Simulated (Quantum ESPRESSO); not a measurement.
# Mg2SO (invented, alpha-NaFeO2 type): band edges, effective masses and transport, part 5 of 6

Aim: where do the bands of Mg2SO (invented, alpha-NaFeO2 type) have their extrema, how heavy are electrons and holes, and what Seebeck coefficient follows?

Quantum ESPRESSO 7.5; DFT PBE, scalar-relativistic, plane waves, GBRV ultrasoft pseudopotentials.

So far, gap on the ground-state mesh (eV): step 2 (a first look on a coarse mesh) 3.13; step 3 (relaxation) 0.966. The relaxed cell has a = 3.365, c = 16.636 Å (conventional setting).

## (7) Curvature at the band edges

Central differences along 13 directions give the curvature at each extremum. Two step lengths are used, which the caption names.

bands.in

```
&control
  verbosity = 'high'
   calculation = 'bands'
   prefix = 'x'
   outdir = './tmp'
   pseudo_dir = './pseudo'
/
&system
  nbnd = 26
   ibrav = 0
   nat = 4
   ntyp = 3
   ecutwfc = 45.0
   ecutrho = 270.0
   occupations = 'fixed'
/
&electrons
  diago_full_acc = .true.
  diago_thr_init = 1.0d-9
   conv_thr = 1.0d-12
   mixing_beta = 0.7
   electron_maxstep = 100
/
ATOMIC_SPECIES
 O      15.9990  O.upf
 S      32.0600  S.upf
 Mg     24.3050  Mg.upf
CELL_PARAMETERS angstrom
     1.682589007    0.971443216    5.545207388
    -1.682589007    0.971443216    5.545207388
     0.000000000   -1.942886432    5.545207388
ATOMIC_POSITIONS crystal
 O      0.000000000   0.000000000   0.000000000
 S      0.500000000   0.500000000   0.500000000
 Mg     0.261461713   0.261461713   0.261461713
 Mg     0.738538287   0.738538287   0.738538287
K_POINTS crystal
 106
   0.000000000  0.000000000  0.000000000 1
   0.002142339 -0.002142339  0.000000000 1
   0.001236880  0.001236880 -0.002473760 1
   0.007060377  0.007060377  0.007060377 1
   0.002389469 -0.000640256 -0.001749212 1
   0.000640256 -0.002389469  0.001749212 1
   0.006507303  0.003477578  0.004992441 1
  -0.003477578 -0.006507303 -0.004992441 1
      [... 98 more points cut here ...]
```

Launch:

```sh
$ OMP_NUM_THREADS=1 mpirun -n 4 pw.x -nk 4 -in bands.in > bands.out
```

The log of the run:

```text
[banner, memory and clock lines left out]
Program PWSCF v.7.5

     Atomic positions and unit cell read from directory:
     ./tmp/x.save/

     Message from routine setup:
     using ibrav=0 with symmetry is DISCOURAGED, use correct ibrav instead

     G-vector sticks info

     bravais-lattice index     =            0
     lattice parameter (alat)  =      11.1035  a.u.
     unit-cell volume          =     366.9958 (a.u.)^3
     number of atoms/cell      =            4
     number of atomic types    =            3
     number of electrons       =        32.00
     number of Kohn-Sham states=           26
     kinetic-energy cutoff     =      45.0000  Ry
     charge density cutoff     =     270.0000  Ry
     Exchange-correlation=  SLA  PW   PBX  PBC
                           (   1   4   3   4   0   0   0)

     celldm(1)=  11.103509  celldm(2)=   0.000000  celldm(3)=   0.000000
     celldm(4)=   0.000000  celldm(5)=   0.000000  celldm(6)=   0.000000

     crystal axes: (cart. coord. in units of alat)
               a(1) = (   0.286363   0.165332   0.943749 )
               a(2) = (  -0.286363   0.165332   0.943749 )
               a(3) = (   0.000000  -0.330663   0.943749 )

     reciprocal axes: (cart. coord. in units 2 pi/alat)
               b(1) = (  1.746037  1.008075  0.353201 )
               b(2) = ( -1.746037  1.008075  0.353201 )
               b(3) = (  0.000000 -2.016149  0.353201 )

     PseudoPot. # 1 for O  read from file:
     ./pseudo/O.upf
     Pseudo is Ultrasoft + core correction, Zval =  6.0
     Using radial grid of  737 points,  5 beta functions with:
                l(1) =   0
                l(2) =   0
                l(3) =   1
                l(4) =   1
                l(5) =   2
     Q(r) pseudized with  8 coefficients,  rinner =    0.900   0.900   0.900
                                                       0.900   0.900

     PseudoPot. # 2 for S  read from file:
     ./pseudo/S.upf
     Pseudo is Ultrasoft + core correction, Zval =  6.0
     Using radial grid of  907 points,  6 beta functions with:
                l(1) =   0
                l(2) =   0
                l(3) =   1
                l(4) =   1
                l(5) =   2
                l(6) =   2
     Q(r) pseudized with  8 coefficients,  rinner =    1.300   1.300   1.300
                                                       1.300   1.300

     PseudoPot. # 3 for Mg read from file:
     ./pseudo/Mg.upf
     Pseudo is Ultrasoft, Zval = 10.0
     Using radial grid of  821 points,  7 beta functions with:
                l(1) =   0
                l(2) =   0
                l(3) =   0
                l(4) =   1
                l(5) =   1
                l(6) =   2
                l(7) =   2
     Q(r) pseudized with  8 coefficients,  rinner =    1.200   1.200   1.200
                                                       1.200   1.200

     atomic species   valence    mass     pseudopotential
     O                 6.00    15.99900     O ( 1.00)
     S                 6.00    32.06000     S ( 1.00)
     Mg               10.00    24.30500     Mg( 1.00)

     12 Sym. Ops., with inversion, found

   Cartesian axes

     site n.     atom                  positions (alat units)
         1        O      tau(   1) = (   0.0000000   0.0000000   0.0000000  )
         2        S      tau(   2) = (   0.0000000   0.0000000   1.4156232  )
         3        Mg     tau(   3) = (  -0.0000000   0.0000000   0.7402625  )
         4        Mg     tau(   4) = (  -0.0000000  -0.0000000   2.0909838  )

   Crystallographic axes

     site n.     atom                  positions (cryst. coord.)
         1        O      tau(   1) = (  0.0000000  0.0000000  0.0000000  )
         2        S      tau(   2) = (  0.5000000  0.5000000  0.5000000  )
         3        Mg     tau(   3) = (  0.2614617  0.2614617  0.2614617  )
         4        Mg     tau(   4) = (  0.7385383  0.7385383  0.7385383  )

     number of k points=   106
                       cart. coord. in units 2pi/alat
        k(    1) = (   0.0000000   0.0000000   0.0000000), wk =   0.0188679
        k(    2) = (   0.0074812   0.0000000  -0.0000000), wk =   0.0188679
        k(    3) = (   0.0000000   0.0074812   0.0000000), wk =   0.0188679
        k(    4) = (  -0.0000000   0.0000000   0.0074812), wk =   0.0188679
        k(    5) = (   0.0052900   0.0052900   0.0000000), wk =   0.0188679
        k(    6) = (   0.0052900  -0.0052900  -0.0000000), wk =   0.0188679
        [...]

                       cryst. coord.
        k(    1) = (   0.0000000   0.0000000   0.0000000), wk =   0.0188679
        k(    2) = (   0.0021423  -0.0021423  -0.0000000), wk =   0.0188679
        k(    3) = (   0.0012369   0.0012369  -0.0024738), wk =   0.0188679
        k(    4) = (   0.0070604   0.0070604   0.0070604), wk =   0.0188679
        k(    5) = (   0.0023895  -0.0006403  -0.0017492), wk =   0.0188679
        k(    6) = (   0.0006403  -0.0023895   0.0017492), wk =   0.0188679
        [...]

     Dense  grid:    27511 G-vectors     FFT dimensions: (  60,  60,  60)

     Smooth grid:    14985 G-vectors     FFT dimensions: (  48,  48,  48)

     Dynamical RAM for                 wfc:       0.74 MB

     Dynamical RAM for     wfc (w. buffer):       0.74 MB

     Dynamical RAM for           str. fact:       1.26 MB

     Dynamical RAM for           local pot:       0.00 MB

     Dynamical RAM for          nlocal pot:       1.97 MB

     Dynamical RAM for                qrad:       5.28 MB

     Dynamical RAM for          rho,v,vnew:       6.20 MB

     Dynamical RAM for           G-vectors:       1.69 MB

     Dynamical RAM for          h,s,v(r/c):       0.12 MB

     Dynamical RAM for          <psi|beta>:       0.03 MB

     Dynamical RAM for                 psi:       1.48 MB

     Dynamical RAM for                hpsi:       1.48 MB

     Dynamical RAM for                spsi:       1.48 MB

     Dynamical RAM for      wfcinit/wfcrot:       1.50 MB

     Dynamical RAM for           addusdens:      22.04 MB

     Check: negative core charge=   -0.000002

     The potential is recalculated from file :
     ./tmp/x.save/charge-density

     Starting wfcs are   18 randomized atomic wfcs +    8 random wfcs

     Band Structure Calculation
     Davidson diagonalization with overlap

     Computing kpt #:     1  of    27 on this pool

     Computing kpt #:     2  of    27 on this pool

     Computing kpt #:     3  of    27 on this pool

     Computing kpt #:     4  of    27 on this pool

     Computing kpt #:     5  of    27 on this pool

     Computing kpt #:     6  of    27 on this pool

     Computing kpt #:     7  of    27 on this pool

     Computing kpt #:     8  of    27 on this pool

     Computing kpt #:     9  of    27 on this pool

     Computing kpt #:    10  of    27 on this pool

     Computing kpt #:    11  of    27 on this pool

     Computing kpt #:    12  of    27 on this pool

     Computing kpt #:    13  of    27 on this pool

     Computing kpt #:    14  of    27 on this pool

     Computing kpt #:    15  of    27 on this pool

     Computing kpt #:    16  of    27 on this pool

[...]
Computing kpt #:    20  of    27 on this pool

     Computing kpt #:    21  of    27 on this pool

     Computing kpt #:    22  of    27 on this pool

     Computing kpt #:    23  of    27 on this pool

     Computing kpt #:    24  of    27 on this pool

     Computing kpt #:    25  of    27 on this pool

     Computing kpt #:    26  of    27 on this pool

     Computing kpt #:    27  of    27 on this pool

     ethr =  1.00E-09,  avg # of iterations = 37.9

     End of band structure calculation

          k = 0.0000 0.0000 0.0000 (  1889 PWs)   bands (ev):

   -67.2844 -67.2817 -34.0750 -34.0487 -34.0449 -34.0449 -34.0402 -34.0402
   -10.0250  -5.1260   2.0341   5.1382   5.1382   6.4270   8.0189   8.0189
     8.9850  13.8852  16.2979  16.2979  17.3480  17.3937  17.3937  18.0867
    20.3968  21.1876

          k = 0.0075 0.0000-0.0000 (  1889 PWs)   bands (ev):

   -67.2844 -67.2817 -34.0750 -34.0487 -34.0449 -34.0449 -34.0402 -34.0402
   -10.0250  -5.1258   2.0343   5.1377   5.1381   6.4270   8.0176   8.0186
     8.9858  13.8863  16.2969  16.2985  17.3483  17.3917  17.3937  18.0869
    20.3986  21.1860

          k = 0.0000 0.0075 0.0000 (  1889 PWs)   bands (ev):

   -67.2844 -67.2817 -34.0750 -34.0487 -34.0449 -34.0449 -34.0402 -34.0402
   -10.0250  -5.1258   2.0343   5.1377   5.1381   6.4270   8.0176   8.0186
     8.9858  13.8863  16.2969  16.2985  17.3483  17.3917  17.3937  18.0869
    20.3986  21.1860

          k =-0.0000 0.0000 0.0075 (  1889 PWs)   bands (ev):

   -67.2844 -67.2817 -34.0750 -34.0487 -34.0449 -34.0449 -34.0402 -34.0402
   -10.0250  -5.1260   2.0345   5.1382   5.1382   6.4259   8.0188   8.0188
     8.9862  13.8853  16.2980  16.2980  17.3432  17.3940  17.3940  18.0902
    20.3977  21.1863

     [... levels at further points cut ...]
          k = 0.0162-0.0162-0.0162 (  1881 PWs)   bands (ev):

   -67.2844 -67.2817 -34.0749 -34.0487 -34.0449 -34.0449 -34.0402 -34.0402
   -10.0245  -5.1250   2.0376   5.1330   5.1376   6.4211   8.0075   8.0165
     8.9979  13.8955  16.2892  16.3031  17.3279  17.3765  17.3960  18.1055
    20.4183  21.1583

     XML data file, pseudopotentials, collected wavefunctions
```

Elapsed: 28 s, on 4 MPI ranks of Arm Neoverse V1, shared host; peak memory 0.08 GiB.

This step gave:

```yaml
gap: 0.9662 eV
least_direct_gap_at_the_extrema: 0.9662 eV
```

Principal masses from central differences at 0.008 and 0.03 1/Å; none where several bands meet, where no mass tensor could be fitted or where the gap at the point is too small for a parabola; 0.04 and 0.08 1/Å away from Γ, extrapolated to zero step, since the plane-wave count jumps with k. Band extrema:

```csv
band,point,k1,k2,k3,valleys in the zone,degeneracy,E - E_VBM (eV),direct gap there (eV),m1 (m_e),m2 (m_e),m3 (m_e),DOS mass of one valley (m_e),conductivity mass (m_e),non-parabolicity (1/eV)
conduction,Γ,0,0,0,1,1,0.9662,0.9662,0.212,0.304,0.304,0.27,0.266,-
valence,Γ,0,0,0,1,2,0,0.9662,-,-,-,-,-,-
```

Cartesian directions of the cell. Directional masses, by row:

```csv
band,point,branch from the edge,offset from the edge (eV),m along 100 (m_e),m along 010 (m_e),m along 001 (m_e),m along 110 (m_e),m along 101 (m_e),m along 011 (m_e),m along 111 (m_e)
conduction,Γ,1,0,0.304,0.304,0.212,0.304,0.25,0.25,0.265
valence,Γ,1,0,1.12,1.12,9.63,1.12,2.02,2.37,1.48
valence,Γ,2,0,0.199,0.199,9.63,0.199,0.39,0.38,0.3
```

Band alignment, in eV, zero at the valence-band maximum:

```csv
,energy (eV)
conduction Γ,0.97
valence Γ,0.00
valence Γ,0.00
```

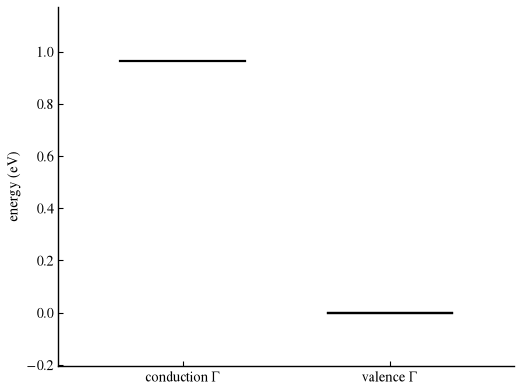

Band alignment.

The refined gap is 0.966 eV, within a few meV of the value on the ground-state mesh.

[end of part 5 of 6]

[Launcher and loader lines and one remark on files are left out of these logs.]

[Logs are printed without paths, hosts, clocks, repeated set-up lines and the standing remarks that a program may print on its own settings, such as how far it seeks lower states.]

[Hosts, paths, dates, database ids (printed as entryN), source tags and the programs' standing remarks are cut or masked in the printed files.]
